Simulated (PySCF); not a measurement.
## Excited-state calculation of GeSiAsH7O

System: GeSiAsH7O.
Method: TDA BHandHLYP/def2-SVPD, vertical, gas phase, core orbitals frozen in the response (PySCF 2.14.0).

Some settings of this run were made unusual or wrong on purpose. The geometry comes from this level: GFN2-xTB.

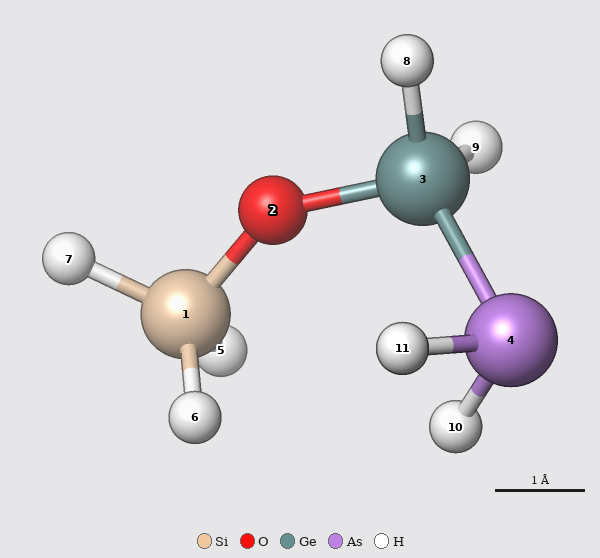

Fig. 1: The structure as given in the input (ball-and-stick view, seen at a tilt; atoms are numbered from 1 in the order of the input). Sticks mark near contacts.

## Input
```
{"job": {"kind": "uv", "xc": "BHandHLYP", "basis": "def2-SVPD", "nstates": 6, "ntriplets": 2, "tda": true, "scf": {"conv": 1e-15, "max_cycle": 95}}, "charge": 0, "multiplicity": 1}
Si    -1.656955    -0.734834     0.264040
O     -0.700094     0.547511     0.487083
Ge     0.762254     1.333790    -0.114616
As     2.470240    -0.276970    -0.547146
H     -2.235002    -0.690766    -1.083162
H     -0.861297    -1.965334     0.400822
H     -2.646294    -0.594684     1.326037
H      0.988860     2.345511     1.001298
H      0.250387     2.148110    -1.303698
H      1.464381    -1.165686    -1.220719
H      2.168944    -0.943978     0.764097
```

The first line tells a small driver script what to run in PySCF; the rest is the geometry in Å.

Run on 1 CPU thread, shared host.

Launch command:
```bash
OMP_NUM_THREADS=1 python <driver script> task.json out
```

## The program's output
```
final grid: 86856 points
cycle   1  E = -4680.9849872240  dE = -1.183e+00  |g| = 7.656e-01  |ddm| = 3.986e+00
cycle   2  E = -4680.8858252975  dE =  9.916e-02  |g| = 1.055e+00  |ddm| = 2.020e+00
cycle   3  E = -4681.0928146886  dE = -2.070e-01  |g| = 7.990e-02  |ddm| = 1.208e+00
cycle   4  E = -4681.0939351434  dE = -1.120e-03  |g| = 3.797e-02  |ddm| = 1.619e-01
cycle   5  E = -4681.0941344466  dE = -1.993e-04  |g| = 4.744e-03  |ddm| = 4.626e-02
cycle   6  E = -4681.0941385751  dE = -4.129e-06  |g| = 8.878e-04  |ddm| = 8.117e-03
cycle   7  E = -4681.0941388282  dE = -2.531e-07  |g| = 2.340e-04  |ddm| = 2.488e-03
cycle   8  E = -4681.0941388444  dE = -1.619e-08  |g| = 6.506e-05  |ddm| = 5.879e-04
cycle   9  E = -4681.0941388459  dE = -1.432e-09  |g| = 1.743e-05  |ddm| = 1.837e-04
cycle  10  E = -4681.0941388460  dE = -1.282e-10  |g| = 3.701e-06  |ddm| = 4.550e-05
cycle  11  E = -4681.0941388460  dE =  1.091e-11  |g| = 7.898e-07  |ddm| = 8.947e-06
cycle  12  E = -4681.0941388460  dE = -2.183e-11  |g| = 2.902e-07  |ddm| = 2.824e-06
cycle  13  E = -4681.0941388460  dE =  2.183e-11  |g| = 1.357e-07  |ddm| = 5.923e-07
cycle  14  E = -4681.0941388460  dE = -3.638e-12  |g| = 2.236e-08  |ddm| = 2.570e-07
cycle  15  E = -4681.0941388460  dE = -1.273e-11  |g| = 1.058e-08  |ddm| = 2.724e-08
cycle  16  E = -4681.0941388460  dE =  0.000e+00  |g| = 8.542e-09  |ddm| = 1.452e-08
converged SCF energy = -4681.0941388460

Static polarisability (au): isotropic 89.488, principal 77.428 87.812 103.224

Singlet excitations
state   eV       nm        f      main configurations
  1   6.6072    187.7   0.01355   H->L+3 0.70, H->L+1 0.21
  2   6.7557    183.5   0.04504   H->L+1 0.68, H->L+3 0.24
  3   6.8725    180.4   0.10827   H->L 0.78, H->L+2 0.13
  4   7.0301    176.4   0.25983   H->L+2 0.65, H->L 0.09
  5   7.4357    166.7   0.00858   H-1->L+2 0.79
  6   7.7995    159.0   0.05937   H-1->L 0.87

Triplet excitations (Tamm-Dancoff, eV): 5.5290 5.7918
```

## What the run reported

```tsv
quantity	value
outcome	converged
total energy	−4681.094139 hartree
HOMO	−8.69 eV
LUMO	0.42 eV
dipole moment	1.23 D
mean polarisability	89.49 a.u.
lowest singlet excitation	6.61 eV
wall time	38 s
peak memory	0.81 GiB
```

Some settings of this run were drawn to be unusual or wrong. It converged; results that depend on the unusual settings are not reference values. Spin–orbit coupling is left out, which matters for the heavy atoms.

Hardware used: one thread of Arm Neoverse N1. The machine was shared with other jobs.
